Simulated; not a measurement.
## Molecular dynamics of Si$_{16}$O (part 1 of 2)

Si$_{16}$O (defect cell, 17 atoms in the cell), computed with DFT PBE, scalar-relativistic, plane waves, PAW, PAW set soft_1, spin-polarised.

It belongs to a series of runs on one base structure; here: dynamics from the start. Figures and captions count atoms from 1; the log counts them from 0 in places.

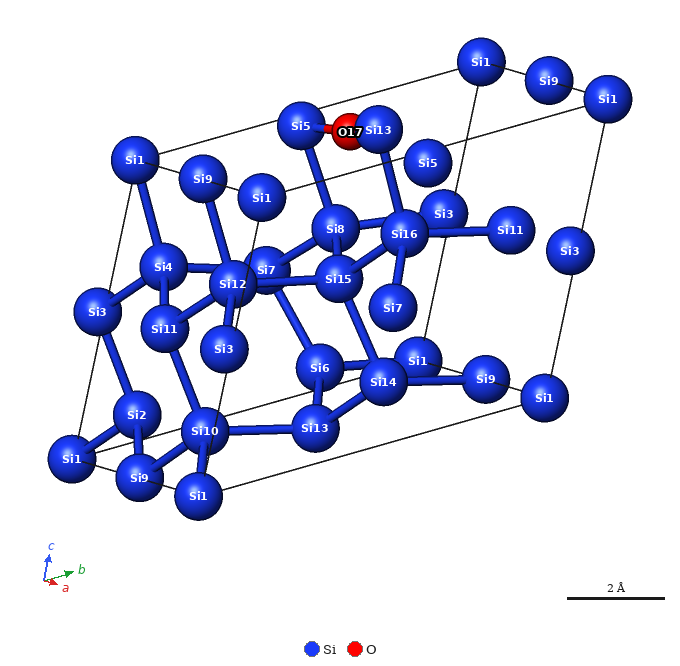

**Figure 1.** The starting structure (ball-and-stick view of the cell of the calculation, seen slightly off an axis; atoms are numbered from 1 in the order of the input). An atom can appear more than once, as a periodic image. Near neighbours in the periodic cell (some may lie outside the picture): Si has 4 Si at 2.32 to 2.38 Å; Si has 1 O at 1.66 to 1.67 Å and 3 Si at 2.32 to 2.33 Å; O has 2 Si at 1.66 to 1.67 Å.

**Input**
```yaml
accuracy: low
crystal:
  lattice:
    - [0.0, 5.43, 5.43]
    - [5.43, 0.0, 5.43]
    - [5.43, 5.43, 0.0]
  atoms:
    - { symbol: Si, position: [0.00538606, -0.00747717, 0.00321483] }
    - { symbol: Si, position: [0.13127056, 0.11216105, 0.12729979] }
    - { symbol: Si, position: [0.00311999, -0.02320009, 0.50076419] }
    - { symbol: Si, position: [0.13183316, 0.09717674, 0.62723253] }
    - { symbol: Si, position: [0.01335412, 0.47751322, -0.04018764] }
    - { symbol: Si, position: [0.1725492, 0.62679148, 0.12080598] }
    - { symbol: Si, position: [-0.00149679, 0.47039637, 0.47665454] }
    - { symbol: Si, position: [0.12463788, 0.60379708, 0.58860171] }
    - { symbol: Si, position: [0.50722943, 0.00545397, -0.00062394] }
    - { symbol: Si, position: [0.63200134, 0.12500188, 0.13031687] }
    - { symbol: Si, position: [0.50590271, -0.01371137, 0.50433897] }
    - { symbol: Si, position: [0.62912027, 0.11658862, 0.62518825] }
    - { symbol: Si, position: [0.54396371, 0.49810017, 0.00697821] }
    - { symbol: Si, position: [0.65620934, 0.631466, 0.1327281] }
    - { symbol: Si, position: [0.49946332, 0.49126265, 0.5044898] }
    - { symbol: Si, position: [0.62741036, 0.61151779, 0.63198079] }
    - { symbol: O, position: [0.19191642, 0.5571771, 0.93643673] }
magnetization:
  spin_polarized: true
basis:
  ecutwfc: 420.0
kpoints:
  mp_grid: { grid: [2, 2, 2] }
hamiltonian:
  xc: pbe
  pseudopotentials: { kind: paw, paw: { folder: soft_1 } }
scf:
  occupations: { method: fermi_dirac, width: 0.05 }
  lower_state_search: "off"
md:
  timestep: 1
  n_steps: 160
  ensemble: nvt_langevin
  temperature: 1200.0
  initial_velocities: maxwell_boltzmann
  seed: 941379
  friction: 0.05
```

Hardware: 1 thread of Arm Neoverse V1, 24 GiB of memory available, shared host.

Run as:
```bash
dft run input.yaml --threads 1 --pin off --max-ram 3072MiB --backend cpu --events-out ev --progress --plain --runs-dir out
```

**Output**
```
Warning: md: disabling space-group detection — thermal motion breaks the input geometry's symmetry, so no spatial operation reduces the k-mesh or symmetrises the density; time reversal is kept, so that k and −k are solved as one point where they differ and the mesh holds both, and exact exchange and, on two spinor components, a DFT+U term hold to it where the run has them: on two components no moment then forms, and a state that bears one, which a typed moment (crystal.atoms[].spin; refused beside efield: under a hybrid functional) reaches, can lie lower, under hf by electronvolts; crystal.symmetry.detect: false (a key that needs symmetry detection or time reversal refuses this as the deck is read) with time_reversal: false beside it drops time reversal too
Engine: dft, aarch64-unknown-linux-gnu
Pseudopotentials: kind: paw
Pseudopotential: Si, paw, valence charge 4, recommended cutoff 420 eV (normal), [file]
Pseudopotential: O, paw, valence charge 6, recommended cutoff 420 eV (normal), [file]
Functional definition: PBE
  parameter kappa = 0.804
  parameter beta = 0.06672455060314922
  exchange = pbe_x(kappa = kappa, mu = beta*pi^2/3)
  correlation = pbe_c(beta = beta)
Crystal: 17 atoms, lattice volume = 320.206 Å³
Basis set: ecut = 420 eV, 6231 PW (Γ), exchange–correlation on 108×108×108 points (8 copies of the dense FFT grid, shifted against one another)
Bands: 52, of which v1, the nominal top of the filled ones, is band 35 counted from 1 (34 counted from 0)
Symmetry: 1 space group operations
k-points: 8
Non-local potential: Si, projectors of the file, l = 0: 2, l = 1: 2, l = 2: 1
Non-local potential: O, projectors of the file, l = 0: 2, l = 1: 2, l = 2: 1
PAW form: soft (Blöchl's): semilocal exchange-correlation on the pseudo side does not see the compensation charge
PAW one-centre angular grid: Si, 110 points (default); XC on 64 Gauss nodes
PAW one-centre angular grid: O, 110 points (default); XC on 64 Gauss nodes
Initial density: superposition of atomic densities (chi_scale 0.1, normalization cell, long waves kept (reshape's long-wave potential 0.49 eV rms))
Initial wavefunctions: pseudopotential atomic-orbital guess
Functional: x = pbe(κ = 0.804, μ = 0.2195149727645171), c = pbe(β = 0.06672455060314922)
SCF iter   1: F=—  HF=-10743.799273 eV  |F-HF|=—  |Δ(HF+E_count)|=         —  Δρ=3.65e-2 (↑3.65e-2 ↓3.65e-2)  dr2=2.85e1  dr2_m=0.00e0  M=0.000 μB ∫|m|=0.000 μB  β_m=0.30  ethr=3.10e-3  ⟨swp⟩=10.9  Hψ=2596  notcnv=0  defer=8
preconditioner: auto → Kerker (q_TF=auto, 2.118 Å⁻¹)  [metal: Δε(μ)=0.037 eV  Ē_g=8.281 eV  σ=0.050 eV  W_gap=0.18  n_scr=58 (ndim 8)  ℏωp=17.4 eV  f_vac=0.000  D(μ)=5.27/eV (n_scr^D=26)]
spin=Collinear: Kerker preconditioning applied to the charge; magnetization (m = ρ↑ − ρ↓) channel mixes plain (no charge-response kernel on spin).
SCF iter   2: F=—  HF=-10740.940010 eV  |F-HF|=—  |Δ(HF+E_count)|=    2.86e0  Δρ=2.04e-2 (↑2.04e-2 ↓2.04e-2)  dr2=7.84e0  dr2_m=0.00e0  M=0.000 μB ∫|m|=0.000 μB  β_m=0.39  ethr=3.10e-3  ⟨swp⟩=3.5  Hψ=909  notcnv=0  defer=54
preconditioner: auto → Resta (q_TF=auto, 2.118 Å⁻¹)  ε∞=5.5  [insulator: Δε(μ)=0.308 eV  Ē_g=8.060 eV  σ=0.050 eV  W_gap=0.91  n_scr=58 (ndim 8)  ℏωp=17.1 eV  f_vac=0.000  D(μ)=0.42/eV (n_scr^D=0)  ε∞_Penn≈5.5]
spin=Collinear: Resta preconditioning applied to the charge; magnetization (m = ρ↑ − ρ↓) channel mixes plain (no charge-response kernel on spin).
SCF iter   3: F=—  HF=-10739.644063 eV  |F-HF|=—  |Δ(HF+E_count)|=    1.30e0  Δρ=1.19e-2 (↑1.19e-2 ↓1.19e-2)  dr2=3.19e0  dr2_m=0.00e0  M=0.000 μB ∫|m|=0.000 μB  β_m=0.50  ethr=3.10e-3  ⟨swp⟩=2.9  Hψ=842  notcnv=0  defer=59
SCF iter   4: F=—  HF=-10730.615667 eV  |F-HF|=—  |Δ(HF+E_count)|=    9.03e0  Δρ=1.78e-2 (↑1.38e-2 ↓1.78e-2)  dr2=1.52e0  dr2_m=5.77e-1  M=7.796 μB ∫|m|=7.796 μB  ethr=3.10e-3  ⟨swp⟩=3.9  Hψ=721  notcnv=0  defer=59
Mixer restart at iter 4: flushing history
SCF iter   5: F=—  HF=-10737.880698 eV  |F-HF|=—  |Δ(HF+E_count)|=         —  Δρ=1.41e-2 (↑1.41e-2 ↓1.39e-2)  dr2=2.44e-1  dr2_m=5.44e-1  M=0.228 μB ∫|m|=0.401 μB  β_m=0.50  ethr=2.17e-3  ⟨swp⟩=4.7  Hψ=1636  notcnv=0  defer=66
SCF iter   6: F=—  HF=-10738.588617 eV  |F-HF|=—  |Δ(HF+E_count)|=   7.08e-1  Δρ=7.90e-3 (↑6.89e-3 ↓7.90e-3)  dr2=5.94e-2  dr2_m=1.49e-1  M=0.039 μB ∫|m|=0.213 μB  β_m=0.72  ethr=3.48e-4  ⟨swp⟩=3.2  Hψ=1682  notcnv=0  defer=101
Mixer restart at iter 6: flushing history
SCF iter   7: F=—  HF=-10738.888295 eV  |F-HF|=—  |Δ(HF+E_count)|=         —  Δρ=2.88e-3 (↑2.88e-3 ↓2.88e-3)  dr2=9.65e-2  dr2_m=0.00e0  M=0.000 μB ∫|m|=0.000 μB  β_m=0.72  ethr=8.49e-5  ⟨swp⟩=5.2  Hψ=1102  notcnv=0  defer=57
SCF iter   8: F=—  HF=-10738.882411 eV  |F-HF|=—  |Δ(HF+E_count)|=   5.88e-3  Δρ=2.49e-3 (↑2.49e-3 ↓2.49e-3)  dr2=5.83e-2  dr2_m=0.00e0  M=0.000 μB ∫|m|=0.000 μB  β_m=0.57  ethr=8.49e-5  ⟨swp⟩=2.9  Hψ=874  notcnv=0  defer=65
SCF iter   9: F=—  HF=-10738.869228 eV  |F-HF|=—  |Δ(HF+E_count)|=   1.32e-2  Δρ=2.49e-4 (↑2.49e-4 ↓2.49e-4)  dr2=1.36e-3  dr2_m=0.00e0  M=0.000 μB ∫|m|=0.000 μB  β_m=0.78  ethr=8.34e-5  ⟨swp⟩=2.0  Hψ=694  notcnv=0  defer=65
SCF iter  10: F=—  HF=-10738.869998 eV  |F-HF|=—  |Δ(HF+E_count)|=   7.70e-4  Δρ=3.93e-5 (↑3.93e-5 ↓3.93e-5)  dr2=4.11e-5  dr2_m=0.00e0  M=0.000 μB ∫|m|=0.000 μB  β_m=0.78  ethr=1.94e-6  ⟨swp⟩=2.0  Hψ=637  notcnv=0  defer=65
SCF iter  11: F=—  HF=-10738.869945 eV  |F-HF|=—  |Δ(HF+E_count)|=   5.36e-5  Δρ=1.23e-5 (↑1.23e-5 ↓1.23e-5)  dr2=2.20e-6  dr2_m=0.00e0  M=0.000 μB ∫|m|=0.000 μB  β_m=0.89  ethr=5.88e-8  ⟨swp⟩=2.0  Hψ=547  notcnv=0  defer=65
SCF iter  12: F=-10738.869946 eV  HF=-10738.869946 eV  |F-HF|=3.74e-8  |Δ(HF+E_count)|=   1.20e-6  Δρ=2.20e-6 (↑2.20e-6 ↓2.20e-6)  dr2=9.41e-8  dr2_m=0.00e0  M=0.000 μB ∫|m|=0.000 μB  ethr=1.43e-10  ⟨swp⟩=4.0  Hψ=1654  notcnv=0
SCF 1 converged in 12 iterations: F = -10738.869946 eV  dr2 = 9.41e-8
  greatest PAW one-centre occupation: 0.870 electrons in one spin orbital (limit 2), on the O atom at site 16 (counted from 0), in its partial waves of l = 0
md step     0: t =     0.00 fs  T =  1129.4 K  F+E_penalty+E_count = -10738.86994604 eV  E_kin = 2.481792 eV  (12 SCF iters)
Initial density: handed on by an earlier stage of this run
Initial wavefunctions: those handed on with the density
iter 1 solved again at ethr=4.82e-6 eV; its pass at ethr=3.10e-3 eV (dr2=3.37e-3 eV) is discarded
SCF iter   1: F=—  HF=-10738.852647 eV  |F-HF|=—  |Δ(HF+E_count)|=         —  Δρ=5.90e-4 (↑5.90e-4 ↓5.90e-4)  dr2=4.54e-3  dr2_m=0.00e0  M=0.000 μB ∫|m|=0.000 μB  β_m=0.30  ethr=4.82e-6  ⟨swp⟩=5.2  Hψ=1988  notcnv=0  defer=2
preconditioner: auto → Resta (q_TF=auto, 2.118 Å⁻¹)  ε∞=5.5  [insulator: Δε(μ)=0.477 eV  Ē_g=8.070 eV  σ=0.050 eV  W_gap=0.98  n_scr=58 (ndim 8)  ℏωp=17.1 eV  f_vac=0.000  D(μ)=0.10/eV (n_scr^D=0)  ε∞_Penn≈5.5]
spin=Collinear: Resta preconditioning applied to the charge; magnetization (m = ρ↑ − ρ↓) channel mixes plain (no charge-response kernel on spin).
SCF iter   2: F=—  HF=-10738.852042 eV  |F-HF|=—  |Δ(HF+E_count)|=   6.06e-4  Δρ=4.14e-4 (↑4.14e-4 ↓4.14e-4)  dr2=2.01e-3  dr2_m=0.00e0  M=0.000 μB ∫|m|=0.000 μB  β_m=0.61  ethr=4.82e-6  ⟨swp⟩=1.4  Hψ=437  notcnv=0  defer=3
SCF iter   3: F=—  HF=-10738.851621 eV  |F-HF|=—  |Δ(HF+E_count)|=   4.21e-4  Δρ=5.92e-5 (↑5.92e-5 ↓5.92e-5)  dr2=3.59e-5  dr2_m=0.00e0  M=0.000 μB ∫|m|=0.000 μB  β_m=0.70  ethr=2.87e-6  ⟨swp⟩=2.9  Hψ=708  notcnv=0  defer=2
SCF iter   4: F=—  HF=-10738.851575 eV  |F-HF|=—  |Δ(HF+E_count)|=   4.58e-5  Δρ=2.44e-5 (↑2.44e-5 ↓2.44e-5)  dr2=6.46e-6  dr2_m=0.00e0  M=0.000 μB ∫|m|=0.000 μB  β_m=0.71  ethr=5.12e-8  ⟨swp⟩=2.0  Hψ=670  notcnv=0  defer=2
SCF iter   5: F=—  HF=-10738.851575 eV  |F-HF|=—  |Δ(HF+E_count)|=   2.72e-7  Δρ=1.08e-5 (↑1.08e-5 ↓1.08e-5)  dr2=1.45e-6  dr2_m=0.00e0  M=0.000 μB ∫|m|=0.000 μB  β_m=0.65  ethr=9.22e-9  ⟨swp⟩=2.0  Hψ=686  notcnv=0  defer=2
SCF iter   6: F=-10738.851574 eV  HF=-10738.851574 eV  |F-HF|=3.69e-8  |Δ(HF+E_count)|=   1.18e-7  Δρ=2.23e-6 (↑2.23e-6 ↓2.23e-6)  dr2=8.81e-8  dr2_m=0.00e0  M=0.000 μB ∫|m|=0.000 μB  ethr=1.43e-10  ⟨swp⟩=3.6  Hψ=1585  notcnv=0
SCF 2 converged in 6 iterations: F = -10738.851574 eV  dr2 = 8.81e-8
md step     1: t =     1.00 fs  T =  1251.7 K  F+E_penalty+E_count = -10738.85157449 eV  E_kin = 2.750500 eV  (6 SCF iters)
[... from here on the SCF iterations and repeated set-up lines of each step are left out, up to the last step ...]
md step     2: t =     2.00 fs  T =  1105.1 K  F+E_penalty+E_count = -10738.79723350 eV  E_kin = 2.428286 eV  (6 SCF iters)
md step     3: t =     3.00 fs  T =  1064.0 K  F+E_penalty+E_count = -10738.71332972 eV  E_kin = 2.338135 eV  (6 SCF iters)
md step     4: t =     4.00 fs  T =   957.4 K  F+E_penalty+E_count = -10738.60764668 eV  E_kin = 2.103810 eV  (6 SCF iters)
md step     5: t =     5.00 fs  T =   835.7 K  F+E_penalty+E_count = -10738.49159056 eV  E_kin = 1.836446 eV  (6 SCF iters)
md step     6: t =     6.00 fs  T =   837.2 K  F+E_penalty+E_count = -10738.37722693 eV  E_kin = 1.839706 eV  (6 SCF iters)
md step     7: t =     7.00 fs  T =   980.5 K  F+E_penalty+E_count = -10738.26133501 eV  E_kin = 2.154591 eV  (6 SCF iters)
md step     8: t =     8.00 fs  T =   807.7 K  F+E_penalty+E_count = -10738.14908765 eV  E_kin = 1.774752 eV  (6 SCF iters)
md step     9: t =     9.00 fs  T =   925.0 K  F+E_penalty+E_count = -10738.05118291 eV  E_kin = 2.032616 eV  (6 SCF iters)
md step    10: t =    10.00 fs  T =   857.1 K  F+E_penalty+E_count = -10737.96757608 eV  E_kin = 1.883395 eV  (6 SCF iters)
md step    11: t =    11.00 fs  T =   972.3 K  F+E_penalty+E_count = -10737.90465658 eV  E_kin = 2.136615 eV  (6 SCF iters)
md step    12: t =    12.00 fs  T =  1175.3 K  F+E_penalty+E_count = -10737.85556730 eV  E_kin = 2.582694 eV  (6 SCF iters)
md step    13: t =    13.00 fs  T =  1153.3 K  F+E_penalty+E_count = -10737.79842521 eV  E_kin = 2.534303 eV  (6 SCF iters)
md step    14: t =    14.00 fs  T =  1220.6 K  F+E_penalty+E_count = -10737.72881042 eV  E_kin = 2.682097 eV  (6 SCF iters)
md step    15: t =    15.00 fs  T =  1126.6 K  F+E_penalty+E_count = -10737.65284824 eV  E_kin = 2.475587 eV  (6 SCF iters)
md step    16: t =    16.00 fs  T =  1064.3 K  F+E_penalty+E_count = -10737.55484490 eV  E_kin = 2.338694 eV  (6 SCF iters)
md step    17: t =    17.00 fs  T =  1000.6 K  F+E_penalty+E_count = -10737.43242988 eV  E_kin = 2.198652 eV  (6 SCF iters)
md step    18: t =    18.00 fs  T =   811.3 K  F+E_penalty+E_count = -10737.31159547 eV  E_kin = 1.782704 eV  (6 SCF iters)
md step    19: t =    19.00 fs  T =   792.8 K  F+E_penalty+E_count = -10737.20337138 eV  E_kin = 1.742130 eV  (6 SCF iters)
md step    20: t =    20.00 fs  T =   697.6 K  F+E_penalty+E_count = -10737.09353344 eV  E_kin = 1.532867 eV  (6 SCF iters)
md step    21: t =    21.00 fs  T =   768.1 K  F+E_penalty+E_count = -10736.99349281 eV  E_kin = 1.687845 eV  (6 SCF iters)
md step    22: t =    22.00 fs  T =   760.8 K  F+E_penalty+E_count = -10736.91798183 eV  E_kin = 1.671735 eV  (6 SCF iters)
md step    23: t =    23.00 fs  T =   806.1 K  F+E_penalty+E_count = -10736.84330399 eV  E_kin = 1.771316 eV  (6 SCF iters)
md step    24: t =    24.00 fs  T =   815.8 K  F+E_penalty+E_count = -10736.76201030 eV  E_kin = 1.792572 eV  (7 SCF iters)
md step    25: t =    25.00 fs  T =   950.2 K  F+E_penalty+E_count = -10736.69935821 eV  E_kin = 2.088076 eV  (7 SCF iters)
md step    26: t =    26.00 fs  T =  1015.0 K  F+E_penalty+E_count = -10736.68029024 eV  E_kin = 2.230350 eV  (7 SCF iters)
md step    27: t =    27.00 fs  T =  1169.9 K  F+E_penalty+E_count = -10736.71487989 eV  E_kin = 2.570825 eV  (7 SCF iters)
md step    28: t =    28.00 fs  T =  1310.0 K  F+E_penalty+E_count = -10736.77805765 eV  E_kin = 2.878699 eV  (7 SCF iters)
md step    29: t =    29.00 fs  T =  1523.0 K  F+E_penalty+E_count = -10736.85671590 eV  E_kin = 3.346607 eV  (7 SCF iters)
md step    30: t =    30.00 fs  T =  1409.5 K  F+E_penalty+E_count = -10736.94052157 eV  E_kin = 3.097313 eV  (7 SCF iters)
md step    31: t =    31.00 fs  T =  1634.7 K  F+E_penalty+E_count = -10737.02437652 eV  E_kin = 3.592086 eV  (7 SCF iters)
md step    32: t =    32.00 fs  T =  1709.8 K  F+E_penalty+E_count = -10737.09344205 eV  E_kin = 3.757136 eV  (7 SCF iters)
md step    33: t =    33.00 fs  T =  1917.1 K  F+E_penalty+E_count = -10737.15771351 eV  E_kin = 4.212652 eV  (6 SCF iters)
md step    34: t =    34.00 fs  T =  1874.1 K  F+E_penalty+E_count = -10737.21741584 eV  E_kin = 4.118129 eV  (6 SCF iters)
md step    35: t =    35.00 fs  T =  1630.1 K  F+E_penalty+E_count = -10737.24720045 eV  E_kin = 3.581929 eV  (6 SCF iters)
md step    36: t =    36.00 fs  T =  1577.3 K  F+E_penalty+E_count = -10737.24464635 eV  E_kin = 3.465962 eV  (6 SCF iters)
md step    37: t =    37.00 fs  T =  1348.9 K  F+E_penalty+E_count = -10737.22218694 eV  E_kin = 2.964191 eV  (6 SCF iters)
md step    38: t =    38.00 fs  T =  1260.4 K  F+E_penalty+E_count = -10737.18141241 eV  E_kin = 2.769680 eV  (6 SCF iters)
md step    39: t =    39.00 fs  T =  1293.7 K  F+E_penalty+E_count = -10737.12268754 eV  E_kin = 2.842762 eV  (6 SCF iters)
md step    40: t =    40.00 fs  T =  1319.4 K  F+E_penalty+E_count = -10737.06011343 eV  E_kin = 2.899229 eV  (6 SCF iters)
md step    41: t =    41.00 fs  T =  1387.9 K  F+E_penalty+E_count = -10736.98079397 eV  E_kin = 3.049750 eV  (6 SCF iters)
md step    42: t =    42.00 fs  T =  1245.6 K  F+E_penalty+E_count = -10736.86473689 eV  E_kin = 2.737009 eV  (6 SCF iters)
md step    43: t =    43.00 fs  T =  1147.4 K  F+E_penalty+E_count = -10736.72816514 eV  E_kin = 2.521395 eV  (6 SCF iters)
md step    44: t =    44.00 fs  T =  1003.8 K  F+E_penalty+E_count = -10736.60218857 eV  E_kin = 2.205784 eV  (6 SCF iters)
md step    45: t =    45.00 fs  T =  1076.8 K  F+E_penalty+E_count = -10736.50312457 eV  E_kin = 2.366169 eV  (6 SCF iters)
md step    46: t =    46.00 fs  T =  1093.0 K  F+E_penalty+E_count = -10736.42908379 eV  E_kin = 2.401770 eV  (6 SCF iters)
md step    47: t =    47.00 fs  T =  1086.3 K  F+E_penalty+E_count = -10736.39390500 eV  E_kin = 2.387101 eV  (6 SCF iters)
md step    48: t =    48.00 fs  T =  1089.1 K  F+E_penalty+E_count = -10736.39363270 eV  E_kin = 2.393168 eV  (5 SCF iters)
md step    49: t =    49.00 fs  T =  1055.4 K  F+E_penalty+E_count = -10736.40844526 eV  E_kin = 2.319216 eV  (6 SCF iters)
md step    50: t =    50.00 fs  T =  1022.9 K  F+E_penalty+E_count = -10736.41794012 eV  E_kin = 2.247659 eV  (6 SCF iters)
md step    51: t =    51.00 fs  T =   879.9 K  F+E_penalty+E_count = -10736.40259386 eV  E_kin = 1.933527 eV  (6 SCF iters)
md step    52: t =    52.00 fs  T =   988.4 K  F+E_penalty+E_count = -10736.38359918 eV  E_kin = 2.171875 eV  (7 SCF iters)
md step    53: t =    53.00 fs  T =  1025.8 K  F+E_penalty+E_count = -10736.37131161 eV  E_kin = 2.254146 eV  (7 SCF iters)
md step    54: t =    54.00 fs  T =  1167.5 K  F+E_penalty+E_count = -10736.34771891 eV  E_kin = 2.565587 eV  (7 SCF iters)
md step    55: t =    55.00 fs  T =  1039.9 K  F+E_penalty+E_count = -10736.32008667 eV  E_kin = 2.285191 eV  (7 SCF iters)
md step    56: t =    56.00 fs  T =   989.9 K  F+E_penalty+E_count = -10736.30991330 eV  E_kin = 2.175254 eV  (7 SCF iters)
md step    57: t =    57.00 fs  T =  1015.8 K  F+E_penalty+E_count = -10736.30838563 eV  E_kin = 2.232248 eV  (7 SCF iters)
md step    58: t =    58.00 fs  T =  1047.4 K  F+E_penalty+E_count = -10736.31495845 eV  E_kin = 2.301582 eV  (7 SCF iters)
md step    59: t =    59.00 fs  T =  1010.3 K  F+E_penalty+E_count = -10736.33132520 eV  E_kin = 2.220121 eV  (7 SCF iters)
md step    60: t =    60.00 fs  T =  1088.2 K  F+E_penalty+E_count = -10736.35430400 eV  E_kin = 2.391338 eV  (7 SCF iters)
md step    61: t =    61.00 fs  T =  1072.7 K  F+E_penalty+E_count = -10736.38794326 eV  E_kin = 2.357176 eV  (7 SCF iters)
md step    62: t =    62.00 fs  T =   990.3 K  F+E_penalty+E_count = -10736.43577664 eV  E_kin = 2.176205 eV  (7 SCF iters)
```

Run time: the PBE dynamics run behind this (17 atoms in its input) took 19 min on one thread of Arm Neoverse V1. The machine was shared with other jobs. The program was a development build.
